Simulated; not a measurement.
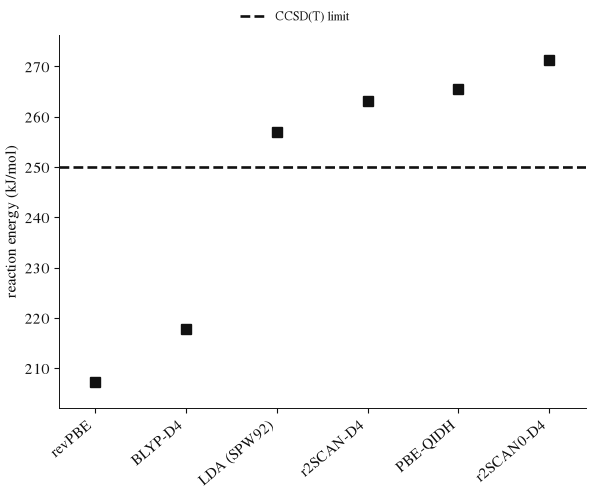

Electronic reaction energy of Si₂H₅O₂Br (O[SiH](Br)O[SiH3]) → H₂O (O) + Si₂H₃OBr ([SiH3]O[Si]Br) [singlet] (SMILES in brackets) at several levels (functionals in def2-TZVPP unless a basis is named), isolated molecules at PBE0-D4 triple-zeta geometries, minima by their frequencies, no zero-point or thermal terms. The line is frozen-core CCSD(T) at the basis limit (MP2 extrapolated from triple and quadruple zeta, plus CCSD(T) less MP2 in a smaller set). PBE-QIDH holds a correlation term that converges slowly with the basis, so part of the distance to the limit is basis error. No dispersion term is added to revPBE and PBE-QIDH.

> What do zero-point energy and temperature add?

Zero-point change −5.8 kJ/mol; at 298.15 K and 1 bar the CCSD(T) limit plus thermal terms gives an enthalpy of reaction of 249.0 and a free energy of 207.2 kJ/mol (harmonic PBE0-D4 modes, ideal gas).

> Give the values.

```csv
level,kJ/mol,less CCSD(T) limit
revPBE,207.2,−42.8
BLYP-D4,217.8,−32.2
LDA (SPW92),257.0,7.1
r2SCAN-D4,263.1,13.2
PBE-QIDH,265.5,15.6
r2SCAN0-D4,271.2,21.2
CCSD(T) limit,250.0,0.0
```

Known limits of this run: no scalar relativity up to krypton; outer-core shells are correlated without core-valence functions, which makes the correlated values less sure; one conformer of each flexible molecule.
